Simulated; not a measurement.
# CH5B2Cl: inputs that go wrong

Aim: try 3 inputs for CH5B2Cl as typed, read how each ends, and find what has to change.

Computed with an electronic-structure code, Gaussian basis. Level: the settings change from run to run.

## 1. The molecule

The structure was relaxed beforehand with PBE0-D4 in a triple-zeta def2 set.

SMILES `BB(C)Cl`, 9 atoms, charge 0, spin multiplicity 1.

Atoms are counted from 1 here; the program's logs count them from 0.

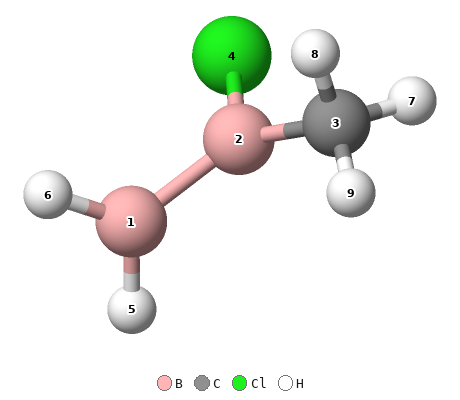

The structure; boron pink, carbon grey, chlorine green, hydrogen white; atoms are numbered from 1 in the order of the file.

## 2. Attempt 1

The input, in.yaml:

```yaml
crystal:
  periodic: [false, false, false]
  atoms:
    - {symbol: B, position_ang: [-0.474958, 1.599662, -0.733631]}
    - {symbol: B, position_ang: [-0.081279, -0.191428, -0.442267]}
    - {symbol: C, position_ang: [0.404275, -1.036381, 1.001381]}
    - {symbol: Cl, position_ang: [-0.212071, -1.215979, -2.145242]}
    - {symbol: H, position_ang: [-1.735610, 2.056825, -0.670715]}
    - {symbol: H, position_ang: [0.471191, 2.487038, -1.078498]}
    - {symbol: H, position_ang: [-0.000660, -2.190748, 1.031890]}
    - {symbol: H, position_ang: [1.633587, -1.097979, 0.982226]}
    - {symbol: H, position_ang: [0.094531, -0.462868, 2.035931]}
basis:
  gaussian: {orbitals: "6-311G**"}
hamiltonian: {xc: {name: RPBE}, dispersion: d3bj}
accuracy: high
output: {forces: true}
```

Launch:

```sh
$ dft run in.yaml --threads 2 --pin off --events-out ev --progress --plain --max-ram 4352MiB
```

Standard output:

```text
Error: <dir> can't be read: No such file or directory (os error 2)
```

It took 0.05 s on 2 threads of Arm Neoverse V1, shared host.

**Diagnosis.** The run ended at the input check. Its message: «<dir> can't be read: No such file or directory (os error 2)» The basis set isn't in the library under that name. Remedy: name a listed orbital basis. Its coordinates are also moved off the relaxed structure.

## 3. Attempt 2

The input, in.yaml:

```yaml
crystal:
  periodic: [false, false, false]
  atoms:
    - {symbol: B, position_ang: [-0.424069, 1.428270, -0.655028]}
    - {symbol: B, position_ang: [-0.072571, -0.170918, -0.394881]}
    - {symbol: C, position_ang: [0.360960, -0.925340, 0.894090]}
    - {symbol: Cl, position_ang: [-0.189349, -1.085695, -1.915395]}
    - {symbol: H, position_ang: [-1.549652, 1.836451, -0.598853]}
    - {symbol: H, position_ang: [0.420706, 2.220569, -0.962945]}
    - {symbol: H, position_ang: [-0.000589, -1.956025, 0.921330]}
    - {symbol: H, position_ang: [1.458560, -0.980338, 0.876987]}
    - {symbol: H, position_ang: [0.084403, -0.413275, 1.817795]}
basis:
  gaussian: {orbitals: cc-pVTZ}
hamiltonian: {xc: {name: wB97M-V}, dispersion: d4}
scf: {lower_state_search: light}
```

The command is unchanged.

Standard output:

```text
Error: invalid value for `hamiltonian.dispersion`: no damping is tabulated for this functional; type it, or the functional that lends it
```

Wall time 0.05 s (2 threads of Arm Neoverse V1, shared host).

**Diagnosis.** Refused before any calculation. The dispersion term doesn't go with the functional. Cure: leave the dispersion key out, since this functional holds its own nonlocal correlation.

## 4. Attempt 3

The input, in.yaml:

```yaml
crystal:
  periodic: [false, false, false]
  atoms:
    - {symbol: B, position_ang: [-0.424069, 1.428270, -0.655028]}
    - {symbol: B, position_ang: [-0.072571, -0.170918, -0.394881]}
    - {symbol: C, position_ang: [0.360960, -0.925340, 0.894090]}
    - {symbol: Cl, position_ang: [-0.189349, -1.085695, -1.915395]}
    - {symbol: H, position_ang: [-1.549652, 1.836451, -0.598853]}
    - {symbol: H, position_ang: [0.420706, 2.220569, -0.962945]}
    - {symbol: H, position_ang: [-0.000589, -1.956025, 0.921330]}
    - {symbol: H, position_ang: [1.458560, -0.980338, 0.876987]}
    - {symbol: H, position_ang: [0.084403, -0.413275, 1.817795]}
basis:
  gaussian: {orbitals: "6-31G*"}
hamiltonian: {xc: {name: B3LYP-D3}, dispersion: d4}
accuracy: high
output: {forces: true}
```

Same command.

Standard output:

```text
Error: YAML parse error: error: line 15 column 19: hamiltonian.xc: no functional is named "B3LYP-D3"; the names, which are not case-sensitive, are SVWN5, SPW92, PBE, PBE0, PBEsol, revPBE, revPBE0, RPBE, rPW86-PBE, HSE06, wPBEh, LC-wPBE, HISS, HF, BLYP, B3LYP, B3LYP5, BHLYP, CAM-B3LYP, r2SCAN, r2SCANh, r2SCAN0, r2SCAN50, B97, wB97, wB97X, wB97X-V, B97M-V, wB97M-V, B2PLYP, B2GP-PLYP, PBE0-DH, PBE-QIDH
  --> <input>:15:19
   |
13 | basis:
14 |   gaussian: {orbitals: "6-31G*"}
15 | hamiltonian: {xc: {name: B3LYP-D3}, dispersion: d4}
   |                   ^ hamiltonian.xc: no functional is named "B3LYP-D3"; the names, which are not case-sensitive, are SVWN5, SPW92, PBE, PBE0, PBEsol, revPBE, revPBE0, RPBE, rPW86-PBE, HSE06, wPBEh, LC-wPBE, HISS, HF, BLYP, B3LYP, B3LYP5, BHLYP, CAM-B3LYP, r2SCAN, r2SCANh, r2SCAN0, r2SCAN50, B97, wB97, wB97X, wB97X-V, B97M-V, wB97M-V, B2PLYP, B2GP-PLYP, PBE0-DH, PBE-QIDH
16 | accuracy: high
17 | output: {forces: true}
   |
```

It took 0.05 s on 2 threads of Arm Neoverse V1, shared host.

Diagnosis: Refused before any calculation. The method's name isn't one that the program takes here. Cure: name a functional that the program knows.

## 5. Summary

```csv
attempt,level,ended,cause,time
1,RPBE/6-311G**,refused,the basis set isn't in the library under that name,0.05 s
2,wB97M-V/cc-pVTZ,refused,the dispersion term doesn't go with the functional,0.05 s
3,B3LYP-D3/6-31G*,refused,the method's name isn't one that the program takes here,0.05 s
```

3 refused. A refusal costs next to no computing time.
